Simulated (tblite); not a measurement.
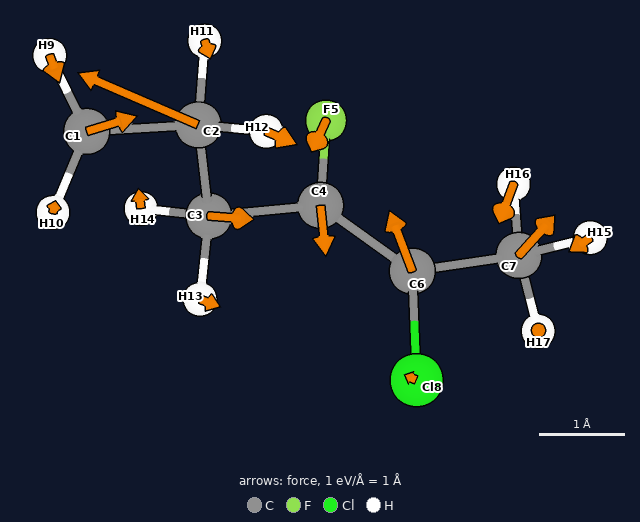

Starting geometry of C$_{6}$H$_{9}$ClF (multiplicity 2) with the computed forces as orange arrows. A ball-and-stick model, seen at a tilt.

These are results of tblite, GFN2-xTB geometry optimisation, gas phase, not measurements. 

Q: Is this structure relaxed? If not, where do the atoms go?

A: It isn't relaxed: the largest force vector, on C2, is 1.57 eV/Å. The final displacements have little in common with the starting forces (cosine between the two patterns 0.10). H9 moves most after the best rigid fit: 0.65 Å. Largest moves by element: H 0.65 Å, Cl 0.24 Å, F 0.17 Å, C 0.16 Å. Some distances before and after: C1–C2 1.505 → 1.465 Å, C2–C3 1.528 → 1.567 Å, C3–C4 1.512 → 1.485 Å, C7–H16 1.111 → 1.087 Å. Among the angles between lasting bonds that change: C3–C2–H12 111.0° → 106.8°, C4–C6–Cl8 121.7° → 118.5°, H13–C3–H14 106.1° → 109.3°. Among other motions, groups turn about C1–C2 by about 50°. Over 114 geometry steps the energy falls by 11.1 kJ/mol.

Time and hardware: the GFN2-xTB geometry optimisation behind this (17 atoms in its input) took 0.78 s of wall time on one thread of Arm Neoverse V1, with a peak memory of 0.18 GiB. The host was shared with other jobs.
